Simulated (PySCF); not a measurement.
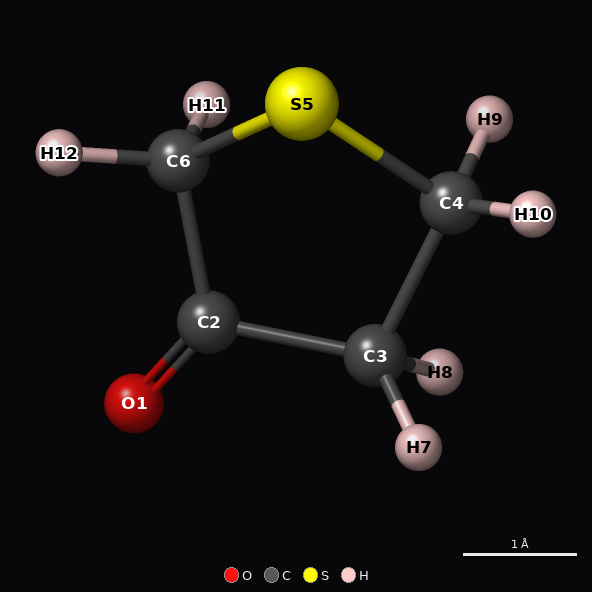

Numbered structure. Geometry: a frame of a GFN2-xTB molecular-dynamics simulation, not a minimum.

Give the bond lengths.

```tsv
bond	length (Å)	order
O1–C2	1.194	double
C2–C3	1.535	single
C2–C6	1.515	single
C3–C4	1.596	single
C3–H7	1.092	single
C3–H8	1.153	single
C4–S5	1.819	single
C4–H9	1.063	single
C4–H10	1.029	single
S5–C6	1.756	single
C6–H11	1.133	single
C6–H12	1.125	single
```

The PBE0/pcSseg-1 NMR shielding run behind this (12 atoms in its input) took 36 s of wall time on one thread (processor not recorded).
